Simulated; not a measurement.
## Molecular dynamics, with input and output: Si₃PH₉ClF (part 1 of 3)

Si₃PH₉ClF, computed with RKS BHLYP-D4/6-31G*.

It belongs to a series of runs on one base structure; here: dynamics from the highest image of the converged band. Figures and captions count atoms from 1; the log counts them from 0 in places.

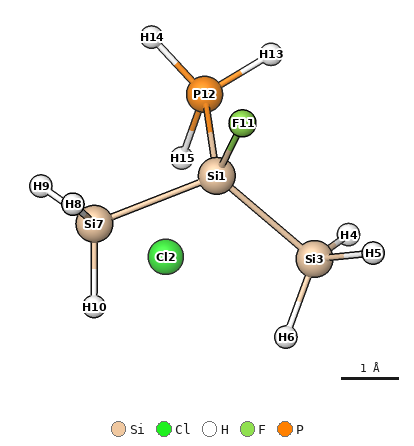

**Figure 1.** The structure as given in the input (ball-and-stick view, seen at a tilt; atoms are numbered from 1 in the order of the input).

The input:
```yaml
crystal:
  periodic: [false, false, false]
  atoms:
    - { symbol: Si, position_ang: [-0.611444, 0.103241, -0.707088] }
    - { symbol: Cl, position_ang: [0.593671, 1.352781, 2.041024] }
    - { symbol: Si, position_ang: [1.652468, -0.488914, -0.619687] }
    - { symbol: H, position_ang: [1.898827, -1.361966, 0.541513] }
    - { symbol: H, position_ang: [1.933835, -1.261548, -1.851573] }
    - { symbol: H, position_ang: [2.489694, 0.716526, -0.594004] }
    - { symbol: Si, position_ang: [-1.206996, 2.367973, -0.675442] }
    - { symbol: H, position_ang: [-1.976411, 2.623511, -1.914845] }
    - { symbol: H, position_ang: [-2.084836, 2.633962, 0.478078] }
    - { symbol: H, position_ang: [-0.004569, 3.210095, -0.660065] }
    - { symbol: F, position_ang: [-1.354028, -0.664537, -1.923473] }
    - { symbol: P, position_ang: [-1.532202, -0.761536, 1.197193] }
    - { symbol: H, position_ang: [-1.387146, -2.145718, 1.297732] }
    - { symbol: H, position_ang: [-2.913623, -0.576441, 1.263127] }
    - { symbol: H, position_ang: [-0.659738, 0.112873, 2.10161] }
basis:
  gaussian: { orbitals: "6-31G*" }
hamiltonian:
  xc: { name: BHLYP }
  dispersion: d4
md:
  timestep: 0.5
  n_steps: 200
  ensemble: nve
  temperature: 300.0
  initial_velocities: maxwell_boltzmann
  seed: 6990
```

Launch command:
```bash
dft run input.yaml --threads 4 --pin off --max-ram 5120MiB --backend cpu --events-out ev --progress --plain --runs-dir out
```

Log:
```
Engine: dft, aarch64-unknown-linux-gnu
Functional definition: BHLYP
  parameter a = 0.5
  exchange = (1 - a)*b88_x + a*exact_x
  correlation = lyp_c
1323 factors; integrals over basis functions are off by at most 7.4e-4 eV
mean field evaluation 1: about -48302.5292 eV, gradient 3.2e1 eV
mean field evaluation 2: about -48302.6596 eV, gradient 3.5e1 eV
mean field evaluation 4: about -48304.8145 eV, gradient 1.3e0 eV
mean field evaluation 8: about -48304.8966 eV, gradient 2.2e-2 eV
mean field -48304.89659364 eV, -1775.1722075813 hartree, gradient 7.8e-5 eV, S^2 0.000000; 0 other end points of the search recorded, 0 dependent functions left out
the calculation of the forces begins
reference -48304.89682370 eV, -1775.1722160358 hartree; 46, 46 occupied and 82, 82 virtual orbitals, 1323 factors
md step     0: t =     0.00 fs  T =   300.0 K  F+E_penalty+E_count = -48305.63471837 eV  E_kin = 0.504114 eV  conserved = -48305.13060438 eV  (25 SCF iters)
these checks for a lower state are left out or cut short: starts, cluster_reference, orbital_swaps, neighbouring_geometries, increment
1323 factors; integrals over basis functions are off by at most 7.4e-4 eV
mean field evaluation 16: about -48304.8094 eV, gradient 7.7e-1 eV
mean field -48304.88979243 eV, -1775.1719576416 hartree, gradient 1.0e-5 eV, S^2 0.000000; 0 other end points of the search recorded, 0 dependent functions left out
the calculation of the forces begins
reference -48304.89002259 eV, -1775.1719660996 hartree; 46, 46 occupied and 82, 82 virtual orbitals, 1323 factors
md step     1: t =     0.50 fs  T =   295.7 K  F+E_penalty+E_count = -48305.62734519 eV  E_kin = 0.496869 eV  conserved = -48305.13047647 eV  (25 SCF iters, 3 dispersion substeps)
[... from here on the SCF iterations and repeated set-up lines of each step are left out, up to the last step ...]
md step     2: t =     1.00 fs  T =   283.5 K  F+E_penalty+E_count = -48305.60669435 eV  E_kin = 0.476465 eV  conserved = -48305.13022938 eV  (25 SCF iters, 3 dispersion substeps)
md step     3: t =     1.50 fs  T =   265.8 K  F+E_penalty+E_count = -48305.57649506 eV  E_kin = 0.446575 eV  conserved = -48305.12992044 eV  (25 SCF iters, 3 dispersion substeps)
md step     4: t =     2.00 fs  T =   245.1 K  F+E_penalty+E_count = -48305.54151820 eV  E_kin = 0.411914 eV  conserved = -48305.12960468 eV  (25 SCF iters, 3 dispersion substeps)
md step     5: t =     2.50 fs  T =   224.6 K  F+E_penalty+E_count = -48305.50670578 eV  E_kin = 0.377379 eV  conserved = -48305.12932695 eV  (25 SCF iters, 3 dispersion substeps)
md step     6: t =     3.00 fs  T =   206.7 K  F+E_penalty+E_count = -48305.47643227 eV  E_kin = 0.347310 eV  conserved = -48305.12912182 eV  (25 SCF iters, 3 dispersion substeps)
md step     7: t =     3.50 fs  T =   193.4 K  F+E_penalty+E_count = -48305.45395508 eV  E_kin = 0.324948 eV  conserved = -48305.12900748 eV  (25 SCF iters, 3 dispersion substeps)
md step     8: t =     4.00 fs  T =   185.7 K  F+E_penalty+E_count = -48305.44109617 eV  E_kin = 0.312104 eV  conserved = -48305.12899178 eV  (25 SCF iters, 3 dispersion substeps)
md step     9: t =     4.50 fs  T =   183.9 K  F+E_penalty+E_count = -48305.43812324 eV  E_kin = 0.309053 eV  conserved = -48305.12907022 eV  (25 SCF iters, 3 dispersion substeps)
md step    10: t =     5.00 fs  T =   187.2 K  F+E_penalty+E_count = -48305.44381336 eV  E_kin = 0.314584 eV  conserved = -48305.12922960 eV  (25 SCF iters, 3 dispersion substeps)
md step    11: t =     5.50 fs  T =   194.1 K  F+E_penalty+E_count = -48305.45565831 eV  E_kin = 0.326208 eV  conserved = -48305.12945028 eV  (25 SCF iters, 3 dispersion substeps)
md step    12: t =     6.00 fs  T =   202.6 K  F+E_penalty+E_count = -48305.47018963 eV  E_kin = 0.340484 eV  conserved = -48305.12970590 eV  (25 SCF iters, 3 dispersion substeps)
md step    13: t =     6.50 fs  T =   210.3 K  F+E_penalty+E_count = -48305.48341894 eV  E_kin = 0.353457 eV  conserved = -48305.12996240 eV  (25 SCF iters, 3 dispersion substeps)
md step    14: t =     7.00 fs  T =   215.0 K  F+E_penalty+E_count = -48305.49139633 eV  E_kin = 0.361218 eV  conserved = -48305.13017881 eV  (25 SCF iters, 3 dispersion substeps)
md step    15: t =     7.50 fs  T =   214.6 K  F+E_penalty+E_count = -48305.49087212 eV  E_kin = 0.360563 eV  conserved = -48305.13030925 eV  (25 SCF iters, 3 dispersion substeps)
md step    16: t =     8.00 fs  T =   208.1 K  F+E_penalty+E_count = -48305.48001139 eV  E_kin = 0.349699 eV  conserved = -48305.13031286 eV  (25 SCF iters, 3 dispersion substeps)
md step    17: t =     8.50 fs  T =   195.7 K  F+E_penalty+E_count = -48305.45902708 eV  E_kin = 0.328863 eV  conserved = -48305.13016364 eV  (25 SCF iters, 3 dispersion substeps)
md step    18: t =     9.00 fs  T =   178.9 K  F+E_penalty+E_count = -48305.43053729 eV  E_kin = 0.300668 eV  conserved = -48305.12986884 eV  (25 SCF iters, 3 dispersion substeps)
md step    19: t =     9.50 fs  T =   160.6 K  F+E_penalty+E_count = -48305.39939682 eV  E_kin = 0.269917 eV  conserved = -48305.12947983 eV  (26 SCF iters, 3 dispersion substeps)
md step    20: t =    10.00 fs  T =   144.5 K  F+E_penalty+E_count = -48305.37184385 eV  E_kin = 0.242751 eV  conserved = -48305.12909281 eV  (25 SCF iters, 3 dispersion substeps)
md step    21: t =    10.50 fs  T =   134.0 K  F+E_penalty+E_count = -48305.35400762 eV  E_kin = 0.225188 eV  conserved = -48305.12881916 eV  (24 SCF iters, 3 dispersion substeps)
md step    22: t =    11.00 fs  T =   131.8 K  F+E_penalty+E_count = -48305.35017755 eV  E_kin = 0.221428 eV  conserved = -48305.12874962 eV  (24 SCF iters, 3 dispersion substeps)
md step    23: t =    11.50 fs  T =   138.4 K  F+E_penalty+E_count = -48305.36143535 eV  E_kin = 0.232523 eV  conserved = -48305.12891279 eV  (24 SCF iters, 3 dispersion substeps)
md step    24: t =    12.00 fs  T =   152.3 K  F+E_penalty+E_count = -48305.38523342 eV  E_kin = 0.255974 eV  conserved = -48305.12925988 eV  (24 SCF iters, 3 dispersion substeps)
md step    25: t =    12.50 fs  T =   170.5 K  F+E_penalty+E_count = -48305.41612435 eV  E_kin = 0.286436 eV  conserved = -48305.12968794 eV  (25 SCF iters, 3 dispersion substeps)
md step    26: t =    13.00 fs  T =   188.8 K  F+E_penalty+E_count = -48305.44733364 eV  E_kin = 0.317253 eV  conserved = -48305.13008065 eV  (25 SCF iters, 3 dispersion substeps)
md step    27: t =    13.50 fs  T =   203.7 K  F+E_penalty+E_count = -48305.47255902 eV  E_kin = 0.342211 eV  conserved = -48305.13034758 eV  (25 SCF iters, 3 dispersion substeps)
md step    28: t =    14.00 fs  T =   212.4 K  F+E_penalty+E_count = -48305.48739023 eV  E_kin = 0.356944 eV  conserved = -48305.13044612 eV  (25 SCF iters, 3 dispersion substeps)
md step    29: t =    14.50 fs  T =   214.0 K  F+E_penalty+E_count = -48305.49001077 eV  E_kin = 0.359628 eV  conserved = -48305.13038292 eV  (25 SCF iters, 3 dispersion substeps)
md step    30: t =    15.00 fs  T =   208.9 K  F+E_penalty+E_count = -48305.48115925 eV  E_kin = 0.350963 eV  conserved = -48305.13019619 eV  (25 SCF iters, 3 dispersion substeps)
md step    31: t =    15.50 fs  T =   198.5 K  F+E_penalty+E_count = -48305.46356373 eV  E_kin = 0.333624 eV  conserved = -48305.12993980 eV  (24 SCF iters, 3 dispersion substeps)
md step    32: t =    16.00 fs  T =   185.3 K  F+E_penalty+E_count = -48305.44111590 eV  E_kin = 0.311449 eV  conserved = -48305.12966706 eV  (25 SCF iters, 3 dispersion substeps)
md step    33: t =    16.50 fs  T =   171.8 K  F+E_penalty+E_count = -48305.41803182 eV  E_kin = 0.288611 eV  conserved = -48305.12942123 eV  (25 SCF iters, 3 dispersion substeps)
md step    34: t =    17.00 fs  T =   160.0 K  F+E_penalty+E_count = -48305.39815561 eV  E_kin = 0.268924 eV  conserved = -48305.12923118 eV  (24 SCF iters, 3 dispersion substeps)
md step    35: t =    17.50 fs  T =   152.0 K  F+E_penalty+E_count = -48305.38447711 eV  E_kin = 0.255364 eV  conserved = -48305.12911303 eV  (25 SCF iters, 3 dispersion substeps)
md step    36: t =    18.00 fs  T =   148.6 K  F+E_penalty+E_count = -48305.37885864 eV  E_kin = 0.249786 eV  conserved = -48305.12907313 eV  (25 SCF iters, 3 dispersion substeps)
md step    37: t =    18.50 fs  T =   150.5 K  F+E_penalty+E_count = -48305.38192787 eV  E_kin = 0.252817 eV  conserved = -48305.12911087 eV  (25 SCF iters, 3 dispersion substeps)
md step    38: t =    19.00 fs  T =   157.0 K  F+E_penalty+E_count = -48305.39308390 eV  E_kin = 0.263864 eV  conserved = -48305.12922040 eV  (25 SCF iters, 3 dispersion substeps)
md step    39: t =    19.50 fs  T =   167.3 K  F+E_penalty+E_count = -48305.41058187 eV  E_kin = 0.281189 eV  conserved = -48305.12939246 eV  (25 SCF iters, 3 dispersion substeps)
md step    40: t =    20.00 fs  T =   179.8 K  F+E_penalty+E_count = -48305.43168606 eV  E_kin = 0.302073 eV  conserved = -48305.12961328 eV  (25 SCF iters, 3 dispersion substeps)
md step    41: t =    20.50 fs  T =   192.2 K  F+E_penalty+E_count = -48305.45291184 eV  E_kin = 0.323052 eV  conserved = -48305.12986012 eV  (26 SCF iters, 3 dispersion substeps)
md step    42: t =    21.00 fs  T =   202.5 K  F+E_penalty+E_count = -48305.47039858 eV  E_kin = 0.340296 eV  conserved = -48305.13010229 eV  (25 SCF iters, 3 dispersion substeps)
md step    43: t =    21.50 fs  T =   208.4 K  F+E_penalty+E_count = -48305.48042767 eV  E_kin = 0.350130 eV  conserved = -48305.13029809 eV  (25 SCF iters, 3 dispersion substeps)
md step    44: t =    22.00 fs  T =   208.1 K  F+E_penalty+E_count = -48305.48008407 eV  E_kin = 0.349684 eV  conserved = -48305.13040030 eV  (25 SCF iters, 3 dispersion substeps)
md step    45: t =    22.50 fs  T =   200.9 K  F+E_penalty+E_count = -48305.46797999 eV  E_kin = 0.337611 eV  conserved = -48305.13036889 eV  (26 SCF iters, 3 dispersion substeps)
md step    46: t =    23.00 fs  T =   187.3 K  F+E_penalty+E_count = -48305.44486699 eV  E_kin = 0.314685 eV  conserved = -48305.13018214 eV  (25 SCF iters, 3 dispersion substeps)
md step    47: t =    23.50 fs  T =   169.0 K  F+E_penalty+E_count = -48305.41391262 eV  E_kin = 0.284054 eV  conserved = -48305.12985868 eV  (25 SCF iters, 3 dispersion substeps)
md step    48: t =    24.00 fs  T =   149.3 K  F+E_penalty+E_count = -48305.38037701 eV  E_kin = 0.250916 eV  conserved = -48305.12946059 eV  (25 SCF iters, 3 dispersion substeps)
md step    49: t =    24.50 fs  T =   131.8 K  F+E_penalty+E_count = -48305.35060031 eV  E_kin = 0.221511 eV  conserved = -48305.12908885 eV  (25 SCF iters, 3 dispersion substeps)
md step    50: t =    25.00 fs  T =   120.0 K  F+E_penalty+E_count = -48305.33044609 eV  E_kin = 0.201598 eV  conserved = -48305.12884784 eV  (25 SCF iters, 3 dispersion substeps)
md step    51: t =    25.50 fs  T =   116.0 K  F+E_penalty+E_count = -48305.32369037 eV  E_kin = 0.194882 eV  conserved = -48305.12880827 eV  (25 SCF iters, 3 dispersion substeps)
md step    52: t =    26.00 fs  T =   120.2 K  F+E_penalty+E_count = -48305.33095207 eV  E_kin = 0.201976 eV  conserved = -48305.12897557 eV  (25 SCF iters, 3 dispersion substeps)
md step    53: t =    26.50 fs  T =   131.1 K  F+E_penalty+E_count = -48305.34960761 eV  E_kin = 0.220318 eV  conserved = -48305.12928967 eV  (25 SCF iters, 3 dispersion substeps)
md step    54: t =    27.00 fs  T =   145.8 K  F+E_penalty+E_count = -48305.37469645 eV  E_kin = 0.245043 eV  conserved = -48305.12965368 eV  (26 SCF iters, 3 dispersion substeps)
md step    55: t =    27.50 fs  T =   160.9 K  F+E_penalty+E_count = -48305.40040471 eV  E_kin = 0.270433 eV  conserved = -48305.12997150 eV  (26 SCF iters, 3 dispersion substeps)
md step    56: t =    28.00 fs  T =   173.4 K  F+E_penalty+E_count = -48305.42155381 eV  E_kin = 0.291375 eV  conserved = -48305.13017842 eV  (26 SCF iters, 3 dispersion substeps)
md step    57: t =    28.50 fs  T =   181.1 K  F+E_penalty+E_count = -48305.43464121 eV  E_kin = 0.304390 eV  conserved = -48305.13025114 eV  (26 SCF iters, 3 dispersion substeps)
md step    58: t =    29.00 fs  T =   183.3 K  F+E_penalty+E_count = -48305.43826298 eV  E_kin = 0.308064 eV  conserved = -48305.13019933 eV  (26 SCF iters, 3 dispersion substeps)
md step    59: t =    29.50 fs  T =   180.3 K  F+E_penalty+E_count = -48305.43300235 eV  E_kin = 0.302948 eV  conserved = -48305.13005402 eV  (26 SCF iters, 3 dispersion substeps)
md step    60: t =    30.00 fs  T =   173.2 K  F+E_penalty+E_count = -48305.42097664 eV  E_kin = 0.291123 eV  conserved = -48305.12985402 eV  (26 SCF iters, 3 dispersion substeps)
md step    61: t =    30.50 fs  T =   164.0 K  F+E_penalty+E_count = -48305.40524615 eV  E_kin = 0.275610 eV  conserved = -48305.12963665 eV  (26 SCF iters, 3 dispersion substeps)
md step    62: t =    31.00 fs  T =   154.6 K  F+E_penalty+E_count = -48305.38922524 eV  E_kin = 0.259792 eV  conserved = -48305.12943317 eV  (26 SCF iters, 3 dispersion substeps)
md step    63: t =    31.50 fs  T =   146.9 K  F+E_penalty+E_count = -48305.37616807 eV  E_kin = 0.246899 eV  conserved = -48305.12926910 eV  (25 SCF iters, 3 dispersion substeps)
md step    64: t =    32.00 fs  T =   142.6 K  F+E_penalty+E_count = -48305.36874907 eV  E_kin = 0.239584 eV  conserved = -48305.12916498 eV  (25 SCF iters, 3 dispersion substeps)
md step    65: t =    32.50 fs  T =   142.6 K  F+E_penalty+E_count = -48305.36873690 eV  E_kin = 0.239603 eV  conserved = -48305.12913419 eV  (25 SCF iters, 3 dispersion substeps)
md step    66: t =    33.00 fs  T =   147.3 K  F+E_penalty+E_count = -48305.37677009 eV  E_kin = 0.247586 eV  conserved = -48305.12918441 eV  (25 SCF iters, 3 dispersion substeps)
md step    67: t =    33.50 fs  T =   156.5 K  F+E_penalty+E_count = -48305.39223871 eV  E_kin = 0.262925 eV  conserved = -48305.12931382 eV  (25 SCF iters, 3 dispersion substeps)
md step    68: t =    34.00 fs  T =   168.9 K  F+E_penalty+E_count = -48305.41330961 eV  E_kin = 0.283800 eV  conserved = -48305.12951004 eV  (25 SCF iters, 3 dispersion substeps)
md step    69: t =    34.50 fs  T =   182.9 K  F+E_penalty+E_count = -48305.43712874 eV  E_kin = 0.307381 eV  conserved = -48305.12974742 eV  (25 SCF iters, 3 dispersion substeps)
md step    70: t =    35.00 fs  T =   196.5 K  F+E_penalty+E_count = -48305.46022878 eV  E_kin = 0.330242 eV  conserved = -48305.12998692 eV  (25 SCF iters, 3 dispersion substeps)
md step    71: t =    35.50 fs  T =   207.7 K  F+E_penalty+E_count = -48305.47912856 eV  E_kin = 0.348945 eV  conserved = -48305.13018320 eV  (25 SCF iters, 3 dispersion substeps)
md step    72: t =    36.00 fs  T =   214.7 K  F+E_penalty+E_count = -48305.49103459 eV  E_kin = 0.360741 eV  conserved = -48305.13029344 eV  (26 SCF iters, 3 dispersion substeps)
md step    73: t =    36.50 fs  T =   216.7 K  F+E_penalty+E_count = -48305.49449765 eV  E_kin = 0.364209 eV  conserved = -48305.13028858 eV  (25 SCF iters, 3 dispersion substeps)
md step    74: t =    37.00 fs  T =   214.1 K  F+E_penalty+E_count = -48305.48984949 eV  E_kin = 0.359686 eV  conserved = -48305.13016359 eV  (25 SCF iters, 3 dispersion substeps)
md step    75: t =    37.50 fs  T =   207.9 K  F+E_penalty+E_count = -48305.47927594 eV  E_kin = 0.349337 eV  conserved = -48305.12993892 eV  (25 SCF iters, 3 dispersion substeps)
md step    76: t =    38.00 fs  T =   200.4 K  F+E_penalty+E_count = -48305.46648046 eV  E_kin = 0.336821 eV  conserved = -48305.12965928 eV  (25 SCF iters, 3 dispersion substeps)
md step    77: t =    38.50 fs  T =   194.4 K  F+E_penalty+E_count = -48305.45597072 eV  E_kin = 0.326585 eV  conserved = -48305.12938618 eV  (25 SCF iters, 3 dispersion substeps)
md step    78: t =    39.00 fs  T =   192.2 K  F+E_penalty+E_count = -48305.45208199 eV  E_kin = 0.322894 eV  conserved = -48305.12918806 eV  (25 SCF iters, 3 dispersion substeps)
md step    79: t =    39.50 fs  T =   195.7 K  F+E_penalty+E_count = -48305.45791486 eV  E_kin = 0.328793 eV  conserved = -48305.12912149 eV  (25 SCF iters, 3 dispersion substeps)
md step    80: t =    40.00 fs  T =   205.5 K  F+E_penalty+E_count = -48305.47446302 eV  E_kin = 0.345251 eV  conserved = -48305.12921216 eV  (24 SCF iters, 3 dispersion substeps)
md step    81: t =    40.50 fs  T =   220.7 K  F+E_penalty+E_count = -48305.50023059 eV  E_kin = 0.370789 eV  conserved = -48305.12944199 eV  (24 SCF iters, 3 dispersion substeps)
md step    82: t =    41.00 fs  T =   239.1 K  F+E_penalty+E_count = -48305.53152948 eV  E_kin = 0.401778 eV  conserved = -48305.12975149 eV  (24 SCF iters, 3 dispersion substeps)
md step    83: t =    41.50 fs  T =   257.9 K  F+E_penalty+E_count = -48305.56339816 eV  E_kin = 0.433338 eV  conserved = -48305.13006055 eV  (27 SCF iters, 3 dispersion substeps)
md step    84: t =    42.00 fs  T =   274.1 K  F+E_penalty+E_count = -48305.59083558 eV  E_kin = 0.460539 eV  conserved = -48305.13029705 eV  (24 SCF iters, 3 dispersion substeps)
md step    85: t =    42.50 fs  T =   285.4 K  F+E_penalty+E_count = -48305.60994901 eV  E_kin = 0.479537 eV  conserved = -48305.13041216 eV  (24 SCF iters, 3 dispersion substeps)
md step    86: t =    43.00 fs  T =   290.6 K  F+E_penalty+E_count = -48305.61873182 eV  E_kin = 0.488341 eV  conserved = -48305.13039094 eV  (25 SCF iters, 3 dispersion substeps)
md step    87: t =    43.50 fs  T =   289.9 K  F+E_penalty+E_count = -48305.61734132 eV  E_kin = 0.487095 eV  conserved = -48305.13024608 eV  (25 SCF iters, 3 dispersion substeps)
```

Timing: a run of the BHLYP-D4/6-31G* dynamics calculation behind this (15 atoms in its input) took 11 min of wall time on 4 threads of Arm Neoverse V1, with a peak memory of 0.38 GiB. The host was shared, and the program was a development build.
